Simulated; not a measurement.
```sh
dft run in.yaml --threads 2 --pin off --events-out ev --progress --plain --max-ram 4352MiB
```

```yaml
crystal:
  periodic: [false, false, false]
  atoms:
    - {symbol: C, position_ang: [-1.178690, 0.684875, -0.637698]}
    - {symbol: Si, position_ang: [0.281800, 0.619343, 0.171553]}
    - {symbol: O, position_ang: [0.908420, -1.060793, 0.404649]}
    - {symbol: H, position_ang: [-1.746232, -0.173951, -0.975877]}
    - {symbol: H, position_ang: [-1.600966, 1.659980, -0.861424]}
    - {symbol: H, position_ang: [1.325161, 1.426363, 0.806035]}
    - {symbol: H, position_ang: [1.529161, -1.327109, 1.101343]}
    - {symbol: H, position_ang: [0.481344, -1.828708, -0.008583]}
basis:
  gaussian: {orbitals: def2-TZVPP}
total_charge: 1
hamiltonian: {xc: {name: B3LYP}, dispersion: d4}
```

Describe the molecule in this file.

The species is CH5OSi(+). The point group is C1. Coordination: 1 C trigonal planar; 1 Si trigonal planar; 1 O trigonal planar.

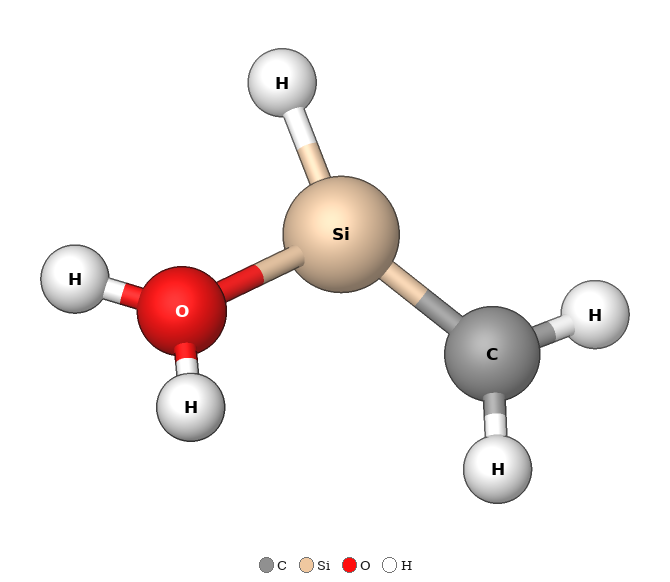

Timing: the B3LYP-D4/def2-TZVPP run behind this (8 atoms in its input) took 0.7 s (wall time) on 2 threads of AMD EPYC 9R45. The host was shared with other jobs. The program was a development build.
